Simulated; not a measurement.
# ZrH: from a guess to a relaxed structure, part 2 of 2

Aim: relax a trial structure of ZrH and see where it ends.

DFT PBE, scalar-relativistic, plane waves, PAW. Earlier steps stand in the parts before.

**4. Spin check on a coarse mesh**

Contents of input.yaml:

```yaml
crystal:
  lattice:
    - [2.9415805779, 0.0, 0.0]
    - [0.0, 2.9415805779, 0.0]
    - [0.0, 0.0, 2.9415805779]
  atoms:
    - { symbol: Zr, position: [0.0, 0.0, 0.0], spin: 1.0 }
    - { symbol: H, position: [0.5, 0.5, 0.5] }
basis:
  ecutwfc: 420
kpoints:
  mp_grid: { grid: [6, 6, 6] }
hamiltonian:
  xc: pbe
scf:
  occupations: { method: gaussian, width: 0.1 }
  lower_state_search: "off"
output:
  forces: true
  stress: true
  eigenvalues: true
  populations: true
magnetization:
  spin_polarized: true
```

Started as:

```console
$ dft run input.yaml --threads 1 --pin off --max-ram 2560MiB --backend cpu --events-out ev --progress --plain --runs-dir out
```

What it wrote (excerpt; [...] marks lines left out):

```text
[...]
SCF converged after 17 iterations
Magnetization: 0.0000 μB (6.5000 up, 6.5000 down)
Absolute magnetization: 0.0000 μB (∫|ρ↑−ρ↓|, with the PAW one-centre terms)
Spin contamination: 0.0000 ħ² per cell (⟨S²⟩ above its minimum at these occupations)
Per-site moments (μB) at R_I (Å): [(1.9426476420863064e-6, 1.0508369469428778), (1.494446741454224e-7, 1.0508369469428778)]
Free energy (F): -4199.176375 eV
[...]
       -0.000000       0.132642       0.000000
        0.000000       0.000000       0.132642
  P = ⅓ Tr σ = 0.1326 GPa (1.326 kbar)
--- Band table (eV; the first three rows and the last of 40) ---
  k-point 0 ↑: bands = ["-35.3300", "-12.8289", "-12.8289", "-12.8289", "5.1377", "11.5188", "11.5188", "18.5753", "18.5753", "18.5753", "21.0267"]
[...]
--- Löwdin populations: 2 sites ---
  site symbol       q [e]    m [muB]
     0     Zr     11.8750     0.0000
     1      H      1.0810    -0.0000
  spilling = 0.003383 (of n_electrons = 13.000000)
```

Wall time 1.4 s (1 thread of Arm Neoverse V2, shared host); peak memory 0.25 GiB.

Per atom:

```csv
atom,Löwdin electrons
Zr1,11.87
H2,1.08
```

The same cell is solved with trial moments on Zr. The largest site moment that stays is 0.00 μB and the cell's total 0.00 μB. The workflow keeps spin only above 0.25 μB on a site, so the next run goes without spin.

**5. Full relaxation**

The end of the coarse run is made exact in the group found at a tolerance of 0.06 Å and reduced to its primitive cell.

Contents of input.yaml:

```yaml
crystal:
  lattice:
    - [2.9415805779, 0.0, 0.0]
    - [0.0, 2.9415805779, 0.0]
    - [0.0, 0.0, 2.9415805779]
  atoms:
    - { symbol: Zr, position: [0.0, 0.0, 0.0] }
    - { symbol: H, position: [0.5, 0.5, 0.5] }
basis:
  ecutwfc: 420
kpoints:
  mp_grid: { grid: [18, 18, 18] }
hamiltonian:
  xc: pbe
scf:
  occupations: { method: gaussian, width: 0.1 }
output:
  forces: true
  stress: true
  eigenvalues: true
  write_density: true
  write_potential: true
  elf: true
  volumetric_format: npy
relax:
  adjacent_minimum: "off"
  f_tol: 0.01
  max_steps: 80
  cell: { stress_tol: 0.05 }
```

Started as:

```console
$ dft run input.yaml --threads 1 --pin off --max-ram 2560MiB --backend cpu --events-out ev --progress --plain --runs-dir out
```

What it wrote:

```text
Warning: RAYON_NUM_THREADS=1 ignored (pool sized by the plan → 1); use --threads N
[... 9 set-up lines as earlier in the session ...]
Crystal: 2 atoms, lattice volume = 25.453 Å³
Basis set: ecut = 420 eV, 485 PW (Γ), exchange–correlation on 40×40×40 points (8 copies of the dense FFT grid, shifted against one another)
Bands: 11, of which v1, the nominal top of the filled ones, is band 7 counted from 1 (6 counted from 0)
Symmetry: 48 space group operations
Space group: Pm-3m (ITA 221), of the structure as read, at distance tolerance 2.9e-5 Å
k-points: 220 of 5832
[... 8 set-up lines as earlier in the session ...]
SCF iter   1: F=—  HF=-4199.225458 eV  |F-HF|=—  |Δ(HF+E_count)|=         —  Δρ=2.86e-3  dr2=1.75e-3  ethr=1.77e-3  ⟨swp⟩=5.0  Hψ=12920  notcnv=0
preconditioner: auto → none  [metal: Δε(μ)=0.025 eV  Ē_g=6.385 eV  σ=0.100 eV  W_gap=0.14  n_scr=6 (ndim 8)  ℏωp=16.5 eV  f_vac=0.000  D(μ)=0.97/eV (n_scr^D=6)  sad-step TF]
SCF iter   2: F=—  HF=-4199.225312 eV  |F-HF|=—  |Δ(HF+E_count)|=   1.46e-4  Δρ=1.35e-3  dr2=2.86e-4  ethr=1.35e-5  ⟨swp⟩=1.3  Hψ=4310  notcnv=0
SCF iter   3: F=—  HF=-4199.225476 eV  |F-HF|=—  |Δ(HF+E_count)|=   1.64e-4  Δρ=3.14e-4  dr2=2.52e-5  ethr=2.20e-6  ⟨swp⟩=2.0  Hψ=2753  notcnv=0
SCF iter   4: F=—  HF=-4199.225504 eV  |F-HF|=—  |Δ(HF+E_count)|=   2.85e-5  Δρ=4.46e-5  dr2=4.03e-7  ethr=1.94e-7  ⟨swp⟩=2.0  Hψ=2761  notcnv=0
iter 5 did not close the SCF: its close was put off for the readings that it lacked (scf_convergence_deferred on its scf_iter line)
SCF iter   5: F=-4199.225504 eV  HF=-4199.225504 eV  |F-HF|=2.73e-8  |Δ(HF+E_count)|=   9.94e-8  Δρ=1.10e-5  dr2=3.77e-8  ethr=3.10e-9  ⟨swp⟩=2.0  Hψ=2851  notcnv=0
SCF iter   6: F=-4199.225504 eV  HF=-4199.225504 eV  |F-HF|=3.58e-9  |Δ(HF+E_count)|=   1.16e-8  Δρ=4.15e-6  dr2=5.11e-9  ethr=2.90e-10  ⟨swp⟩=5.8  Hψ=11367  notcnv=0
SCF 1 converged in 6 iterations: F = -4199.225504 eV  dr2 = 5.11e-9
relax step   1: F+E_penalty+E_count = -4199.22550439 eV  Δ(F+E_penalty+E_count) = +0.000e0 eV  max|allowed force component| = 5.259e-31 eV/Å  Δτ_max = 0.0000 Å  P = -2.173 GPa  Ω = 25.453 Å³  (6 SCF iters, dr2 threshold 1.00e-7 eV, accepted)
Crystal: 2 atoms, lattice volume = 24.130 Å³
Basis set: ecut = 420 eV, 461 PW (Γ), exchange–correlation on 40×40×40 points (8 copies of the dense FFT grid, shifted against one another)
[... 2 set-up lines as earlier in the session ...]
iter 1 solved again at ethr=5.89e-6 eV; its pass at ethr=3.10e-3 eV (dr2=7.66e-4 eV) is discarded
SCF iter   1: F=—  HF=-4199.222684 eV  |F-HF|=—  |Δ(HF+E_count)|=         —  Δρ=2.27e-3  dr2=6.88e-4  ethr=5.89e-6  ⟨swp⟩=1.0  Hψ=16250  notcnv=0
preconditioner: auto → none  [metal: Δε(μ)=0.012 eV  Ē_g=6.726 eV  σ=0.100 eV  W_gap=0.07  n_scr=6 (ndim 8)  ℏωp=16.9 eV  f_vac=0.000  D(μ)=0.97/eV (n_scr^D=6)]
SCF iter   2: F=—  HF=-4199.222622 eV  |F-HF|=—  |Δ(HF+E_count)|=   6.18e-5  Δρ=9.03e-4  dr2=1.08e-4  ethr=5.29e-6  ⟨swp⟩=2.4  Hψ=3570  notcnv=0
SCF iter   3: F=—  HF=-4199.222647 eV  |F-HF|=—  |Δ(HF+E_count)|=   2.54e-5  Δρ=3.21e-4  dr2=1.28e-5  ethr=8.31e-7  ⟨swp⟩=1.0  Hψ=2420  notcnv=0
SCF iter   4: F=-4199.222649 eV  HF=-4199.222649 eV  |F-HF|=3.22e-9  |Δ(HF+E_count)|=   1.20e-6  Δρ=2.33e-5  dr2=4.00e-8  ethr=1.54e-9  ⟨swp⟩=6.2  Hψ=13854  notcnv=0
SCF 2 converged in 4 iterations: F = -4199.222649 eV  dr2 = 4.00e-8
relax step   2: F+E_penalty+E_count = -4199.22264851 eV  Δ(F+E_penalty+E_count) = +2.856e-3 eV  max|allowed force component| = 7.396e-32 eV/Å  Δτ_max = 0.0000 Å  P = +3.251 GPa  Ω = 24.130 Å³  energy of the carried Pulay correction = +6.661e-4 eV  (4 SCF iters, dr2 threshold 2.00e-7 eV, rejected (line search))
Crystal: 2 atoms, lattice volume = 24.906 Å³
iter 1 solved again at ethr=2.06e-6 eV; its pass at ethr=3.10e-3 eV (dr2=2.68e-4 eV) is discarded
SCF iter   1: F=—  HF=-4199.229710 eV  |F-HF|=—  |Δ(HF+E_count)|=         —  Δρ=1.39e-3  dr2=2.75e-4  ethr=2.06e-6  ⟨swp⟩=1.7  Hψ=16821  notcnv=0
preconditioner: auto → none  [metal: Δε(μ)=0.011 eV  Ē_g=6.523 eV  σ=0.100 eV  W_gap=0.06  n_scr=6 (ndim 8)  ℏωp=16.6 eV  f_vac=0.000  D(μ)=0.97/eV (n_scr^D=6)]
SCF iter   2: F=—  HF=-4199.229680 eV  |F-HF|=—  |Δ(HF+E_count)|=   3.02e-5  Δρ=5.35e-4  dr2=4.11e-5  ethr=2.06e-6  ⟨swp⟩=2.9  Hψ=3764  notcnv=0
SCF iter   3: F=—  HF=-4199.229705 eV  |F-HF|=—  |Δ(HF+E_count)|=   2.52e-5  Δρ=2.03e-4  dr2=5.28e-6  ethr=3.16e-7  ⟨swp⟩=1.0  Hψ=2420  notcnv=0
SCF iter   4: F=—  HF=-4199.229707 eV  |F-HF|=—  |Δ(HF+E_count)|=   1.55e-6  Δρ=1.33e-5  dr2=1.39e-8  ethr=4.06e-8  ⟨swp⟩=2.0  Hψ=3187  notcnv=0
SCF iter   5: F=—  HF=-4199.229707 eV  |F-HF|=—  |Δ(HF+E_count)|=   3.59e-7  Δρ=2.78e-6  dr2=4.63e-10  ethr=1.07e-10  ⟨swp⟩=2.3  Hψ=3692  notcnv=0
SCF iter   6: F=-4199.229707 eV  HF=-4199.229707 eV  |F-HF|=0.00e0  |Δ(HF+E_count)|=  2.32e-10  Δρ=9.87e-8  dr2=9.04e-13  ethr=1.00e-12  ⟨swp⟩=5.6  Hψ=9311  notcnv=0
SCF 3 converged in 6 iterations: F = -4199.229707 eV  dr2 = 9.04e-13
relax step   3: F+E_penalty+E_count = -4199.22970665 eV  Δ(F+E_penalty+E_count) = -4.202e-3 eV  max|allowed force component| = 1.315e-31 eV/Å  Δτ_max = 0.0000 Å  P = -0.092 GPa  Ω = 24.906 Å³  energy of the carried Pulay correction = +2.712e-4 eV  (6 SCF iters, accepted)
Crystal: 2 atoms, lattice volume = 24.882 Å³
iter 1 solved again at ethr=1.85e-9 eV; its pass at ethr=3.10e-3 eV (dr2=2.40e-7 eV) is discarded
SCF iter   1: F=—  HF=-4199.229707 eV  |F-HF|=—  |Δ(HF+E_count)|=         —  Δρ=4.05e-5  dr2=2.28e-7  ethr=1.85e-9  ⟨swp⟩=2.0  Hψ=15728  notcnv=0
preconditioner: auto → none  [metal: Δε(μ)=0.011 eV  Ē_g=6.533 eV  σ=0.100 eV  W_gap=0.06  n_scr=6 (ndim 8)  ℏωp=16.6 eV  f_vac=0.000  D(μ)=0.97/eV (n_scr^D=6)]
SCF iter   2: F=—  HF=-4199.229725 eV  |F-HF|=—  |Δ(HF+E_count)|=   1.86e-5  Δρ=1.59e-5  dr2=3.55e-8  ethr=1.75e-9  ⟨swp⟩=2.7  Hψ=3844  notcnv=0
SCF iter   3: F=-4199.229725 eV  HF=-4199.229725 eV  |F-HF|=2.14e-10  |Δ(HF+E_count)|=   6.64e-9  Δρ=5.79e-6  dr2=4.38e-9  ethr=1.64e-10  ⟨swp⟩=6.6  Hψ=9875  notcnv=0
SCF 4 converged in 3 iterations: F = -4199.229725 eV  dr2 = 4.38e-9
relax step   4: F+E_penalty+E_count = -4199.22972519 eV  Δ(F+E_penalty+E_count) = -1.853e-5 eV  max|allowed force component| = 7.396e-32 eV/Å  Δτ_max = 0.0000 Å  P = +0.003 GPa  Ω = 24.882 Å³  energy of the carried Pulay correction = +2.831e-4 eV  (3 SCF iters, dr2 threshold 2.13e-8 eV, accepted)
[... 1 set-up line as earlier in the session ...]
iter 1 solved again at ethr=3.13e-7 eV; its pass at ethr=3.10e-3 eV (dr2=4.07e-5 eV) is discarded
SCF iter   1: F=—  HF=-4199.229437 eV  |F-HF|=—  |Δ(HF+E_count)|=         —  Δρ=4.29e-5  dr2=4.82e-8  ethr=3.13e-7  ⟨swp⟩=2.7  Hψ=19419  notcnv=0
SCF iter   2: F=—  HF=-4199.229456 eV  |F-HF|=—  |Δ(HF+E_count)|=   1.89e-5  Δρ=2.17e-5  dr2=1.18e-8  ethr=3.71e-10  ⟨swp⟩=2.4  Hψ=3857  notcnv=0
SCF iter   3: F=—  HF=-4199.229456 eV  |F-HF|=—  |Δ(HF+E_count)|=   7.77e-8  Δρ=2.45e-6  dr2=1.34e-9  ethr=9.06e-11  ⟨swp⟩=2.0  Hψ=3003  notcnv=0
SCF iter   4: F=—  HF=-4199.229456 eV  |F-HF|=—  |Δ(HF+E_count)|=  2.64e-11  Δρ=5.55e-7  dr2=3.11e-11  ethr=1.03e-11  ⟨swp⟩=2.7  Hψ=3536  notcnv=0
SCF iter   5: F=-4199.229456 eV  HF=-4199.229456 eV  |F-HF|=1.82e-12  |Δ(HF+E_count)|=  1.27e-11  Δρ=1.71e-7  dr2=2.70e-12  ethr=1.00e-12  ⟨swp⟩=5.0  Hψ=8120  notcnv=0
SCF 5 converged in 5 iterations: F = -4199.229456 eV  dr2 = 2.70e-12
relax step   5: F+E_penalty+E_count = -4199.22945613 eV  Δ(F+E_penalty+E_count) = +2.691e-4 eV  max|allowed force component| = 4.109e-32 eV/Å  Δτ_max = 0.0000 Å  P = -0.003 GPa  Ω = 24.882 Å³  stress off target by 3.00e-3 GPa  SCF on the basis re-selected at this cell (its energy is not comparable with the rows above)  (5 SCF iters)
basis re-selected at this cell: Δ(F+E_penalty+E_count) = +2.691e-4 eV, ΔP = -0.006 GPa vs the last step (what re-selecting the basis moved, of the pressure what is left beyond the Pulay correction that the steps carried, after the strain that the cell walked since its last selection, with what the two solves' SCF thresholds leave and, on support functions, any second-order correction that the steps lacked; it is no measure of the basis error at this ecutwfc). This SCF's stress stands 3.00e-3 GPa from its target on what of the cell is left free (relax.cell.stress_tol is 5.00e-2 GPa) and its largest allowed force component is 4.11e-32 eV/Å (relax.f_tol is 1.00e-2 eV/Å): within both
SCF converged after 5 iterations
Free energy (F): -4199.229456 eV
Harris-Foulkes:  -4199.229456 eV  (|F-HF|=1.82e-12)
Internal energy: -4199.224582 eV  (E = F + TS)
E sigma→0 (E₀):  -4199.227019 eV
Entropy (-TS):   -0.004874 eV (-2.437 meV/atom)
Fermi energy:    13.661963 eV
--- Per-component energies (eV) ---
  E_band       = -92.986630
  E_kinetic    = 347.615048
  E_local      = -644.859675  (includes V_loc(G=0)·N_el)
  E_nonlocal   = 83.153350
  E_hartree    = 202.888401
  E_xc         = -170.916901
  E_vxc        = -203.050417  (∫ρ·V_xc dr)
  E_paw        = -2955.028284  (= ΣΔE_a)
  E_vpaw       = -81.620812  (= ΣTr[D̂ρ^β])
  E_aug_tail   = -0.000953  (compensation charges beyond the density's cutoff)
  E_ewald      = -1062.075569
  E_smearing   = -0.004874  (= −TS)
  E_closure    = 0.000000  (closes the sum)
  Σ components = -4199.229456   (vs F -4199.229456, Δ=0.00e0)
--- Forces (eV/Å), atoms counted from 1 ---
  atom   1  Zr     0.00000000     0.00000000    -0.00000000
  atom   2  H      0.00000000     0.00000000     0.00000000
  max |Σ_I F_I| component: 1.81e-31 eV/Å
--- Stress (GPa, compression-positive) ---
       -0.002999       0.000000      -0.000000
        0.000000      -0.002999       0.000000
       -0.000000       0.000000      -0.002999
  P = ⅓ Tr σ = -0.0030 GPa (-0.030 kbar)
--- Band table (eV; the first three rows and the last of 220) ---
  k-point 0: bands = ["-34.9888", "-12.4519", "-12.4519", "-12.4519", "5.4137", "11.7895", "11.7895", "19.0275", "19.0275", "19.0275", "21.6443"]
  k-point 1: bands = ["-34.9846", "-12.4920", "-12.4485", "-12.4485", "5.4827", "11.8131", "11.8649", "18.8604", "18.8604", "19.0375", "21.2958"]
  k-point 2: bands = ["-34.9724", "-12.6063", "-12.4388", "-12.4388", "5.6844", "11.8819", "12.0713", "18.4320", "18.4320", "19.0665", "20.5577"]
  k-point 219: bands = ["-34.5788", "-13.3059", "-13.3059", "-13.3059", "11.1686", "11.4950", "11.4950", "11.4950", "21.2691", "21.2691", "23.6730"]
--- Relaxed structure (4 steps of the walk, 3 accepted, 1 SCFs on fresh bases) ---
  F+E_penalty+E_count = -4199.22945613 eV   max|allowed force component| = 4.109e-32 eV/Å   (the final SCF, on the basis selected at the relaxed cell)
  cell:  # Å, volume = 24.8821 Å³
    - [2.9194125702239773, -5.135813185032629e-34, 0.0]
    - [-5.135813185032629e-34, 2.9194125702239773, 0.0]
    - [-1.2839532962581572e-34, 0.0, 2.9194125702239773]
  atoms:
    - { symbol: Zr, position: [-4.186898661432325e-48, 3.2952443168680344e-49, 9.304219247627391e-49] }
    - { symbol: H, position: [0.5, 0.5, 0.5] }
```

It took 14 s on 1 thread of Arm Neoverse V2, shared host; peak memory 0.35 GiB.

The steps of the relaxation:

| step | E - E(step 1) (eV/cell) | largest force component (eV/Å) | pressure (GPa) | volume (Å³) |
| --- | --- | --- | --- | --- |
| 1 | 0.0000 | 0.0000 | -2.17 | 25.45 |
| 2 | 0.0029 | 0.0000 | 3.25 | 24.13 |
| 3 | -0.0042 | 0.0000 | -0.09 | 24.91 |
| 4 | -0.0042 | 0.0000 | 0.00 | 24.88 |
| 5 | -0.0040 | 0.0000 | 0.00 | 24.88 |

Step 1 is the start. Step 5 repeats the geometry before it on a plane-wave basis chosen anew for that cell, so its energy need not be comparable with the rows above. Step 2 was tried and not accepted.

|  | before | after | change |
| --- | --- | --- | --- |
| a (Å) | 2.942 | 2.919 | -0.8 % |
| b (Å) | 2.942 | 2.919 | -0.8 % |
| c (Å) | 2.942 | 2.919 | -0.8 % |
| volume (Å³/atom) | 12.73 | 12.44 | -2.2 % |
| shortest distance (Å) | 2.547 | 2.528 | -0.8 % |
| space group (0.01 Å) | Pm-3m | Pm-3m | same |

Forces and stress were held to the start's 48 operations: a distortion of lower symmetry was not tested.

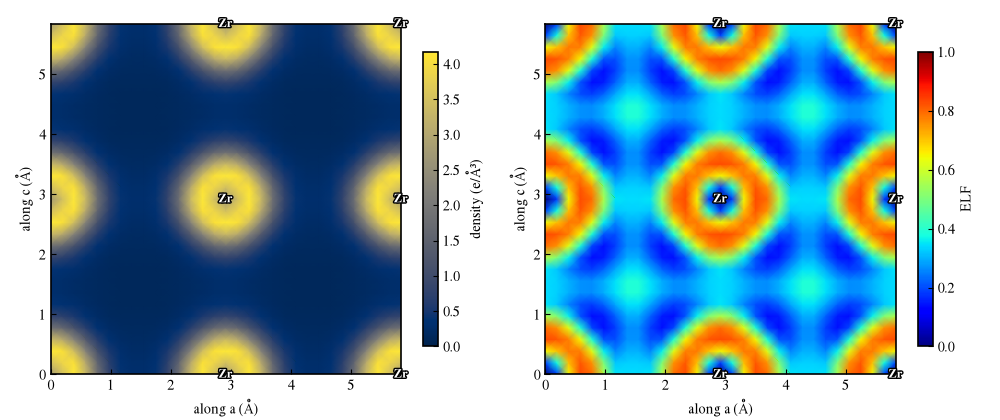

Density (left) and ELF (right) in a lattice plane of the grid's cell (edges 2.92 and 2.92 Å, at 0.000 of the third edge), which holds Zr. Only atoms in the plane are labelled. Both are smooth fields of the valence electrons: close to the nuclei they are not physical.

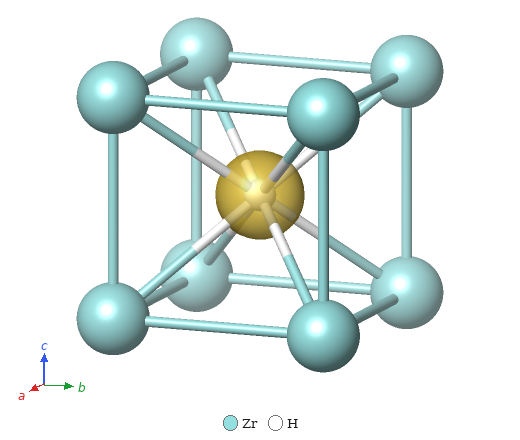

Surface of ELF = 0.85, drawn in one cell.

The highest ELF values outside the cores: 0.99 at H.

**6. What came out**

The summary covers parts 1 to 2.

| quantity | value |
| --- | --- |
| symmetry at the end (tolerance 0.05 Å) | space group Pm-3m (No. 221) |
| conventional cell | a = 2.919 Å, b = 2.919 Å, c = 2.919 Å, α = 90.00°, β = 90.00°, γ = 90.00° |
| volume | 12.44 Å³/atom |
| energy over the elements (uncorrected; H, N, O, F and Cl as molecules) | +0.24 eV/atom |
| gap on the mesh | none (metal) |

The symmetry goes from space group P4/mmm (No. 123) to space group Pm-3m (No. 221), at nearly the size of the first guess. The formation energy is positive, so the separate elements lie lower. No finished test with a distortion of lower symmetry is shown, so the end may be a saddle point. Other magnetic orders were not searched.
